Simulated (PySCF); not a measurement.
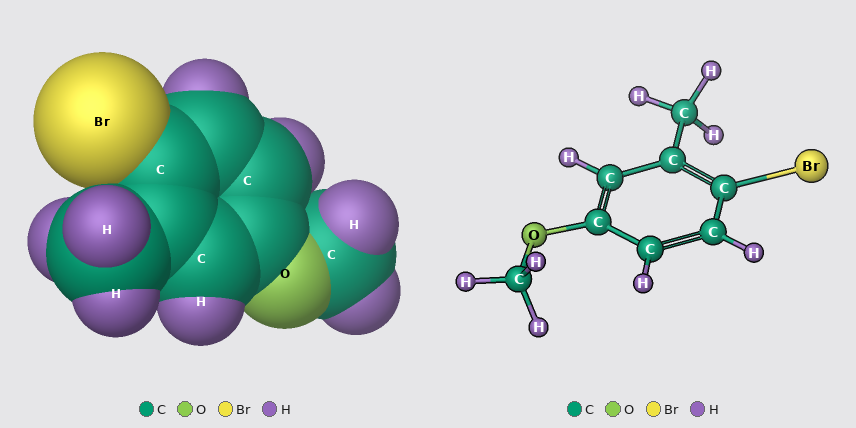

Two views of one molecule.

The computed structure is the end point of a GFN2-xTB optimisation. No frequency run is at hand to confirm it as a minimum.

Question: Which formula does it have?

Answer: C₈H₉BrO, 19 atoms: 8 carbon, 9 hydrogen, 1 bromine and 1 oxygen.

Question: Describe its rings.

Answer: Independent rings (smallest set): 1 of 6 members, 1 of them aromatic.

The parts below concern this one geometry. Atoms keep their numbers from picture to picture.

Geometry

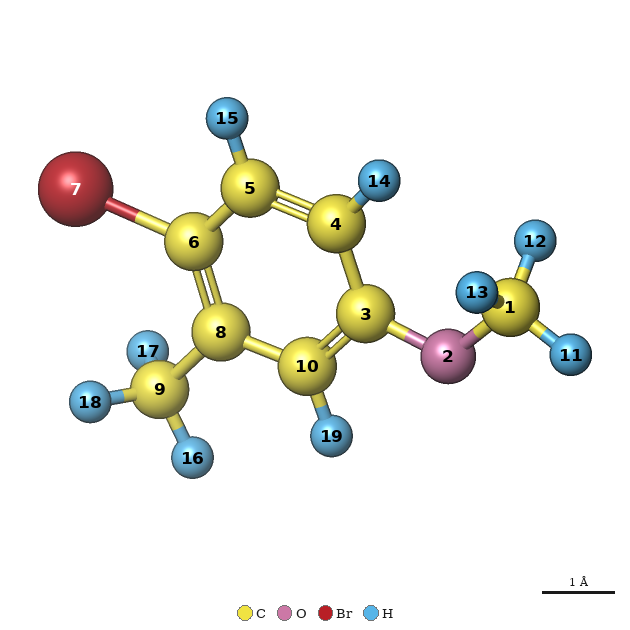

No frequency run is at hand to confirm it as a minimum.

Estimate the angles C1–O2–C3, O2–C1–H12, C3–C4–C5, C3–C4–H14, C3–C10–C8, C4–C3–C10, C5–C6–C8, C6–C8–C9, Br7–C6–C8, C8–C9–H17, C8–C10–H19, C9–C8–C10.

```
     angle  degrees
  C1–O2–C3    118.6
 O2–C1–H12    111.5
  C3–C4–C5    119.5
 C3–C4–H14    121.6
 C3–C10–C8    122.0
 C4–C3–C10    119.3
  C5–C6–C8    121.6
  C6–C8–C9    121.4
 Br7–C6–C8    119.8
 C8–C9–H17    110.4
C8–C10–H19    120.2
 C9–C8–C10    121.2
```

Ring current

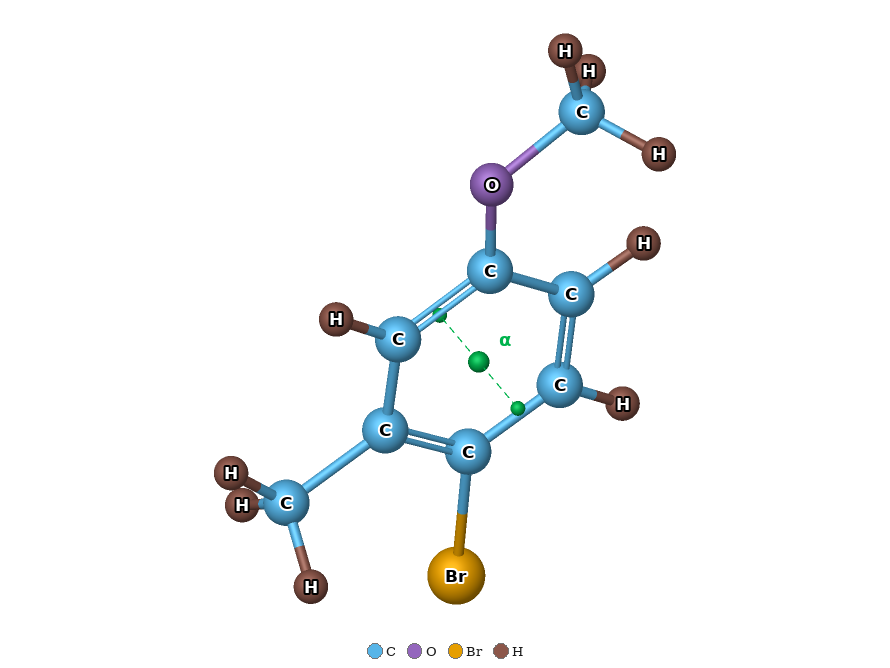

The small points mark where nucleus-independent chemical shifts (NICS) were computed: at the centre of each lettered ring and 1 Å above and below it. No frequency run is at hand to confirm it as a minimum. Properties computed with GIAO PBE0/pcSseg-1 NMR shielding, non-relativistic, gas phase (PySCF 2.14.0).

Give NICS(0), NICS(1) and the out-of-plane component NICS(1)zz for each ring (means of the two sides).

```
ring  members  NICS(0)  NICS(1)  NICS(1)zz
   α       C6     −9.6    −10.7      −24.9
```

Values in ppm.

Question: What do the values say about the ring currents?

Answer: Ring α: diatropic, as in an aromatic ring. NICS is one index among several.

Electronic properties

No frequency run is at hand to confirm it as a minimum. Level of theory: PBE0/pcSseg-1, gas phase (PySCF 2.14.0).

Question: Estimate the HOMO–LUMO gap.

Answer: 6.02 eV.

Question: Give the HOMO energy (Kohn–Sham orbital) at this level.

Answer: −6.38 eV.

Question: Give the dipole moment at this level.

Answer: 2.37 D.

NMR shielding

The questions are on isotropic NMR shieldings of the H atoms. No frequency run is at hand to confirm it as a minimum. Method: GIAO PBE0/pcSseg-1 NMR shielding, non-relativistic, gas phase (PySCF 2.14.0).

List the isotropic NMR shieldings of the H atoms.

```csv
atom,σ (ppm)
H11,27.45
H12,28.02
H13,28.03
H14,25.15
H15,24.06
H16,29.59
H17,29.06
H18,29.06
H19,24.53
```

The geometry is semi-empirical. Around Br such bond lengths and angles can be off by a tenth of an ångström or more and by several degrees, and values that hang on the shape move with them.

The PBE0/pcSseg-1 NMR shielding run behind this (19 atoms in its input) took 47 s on one thread (processor not recorded).
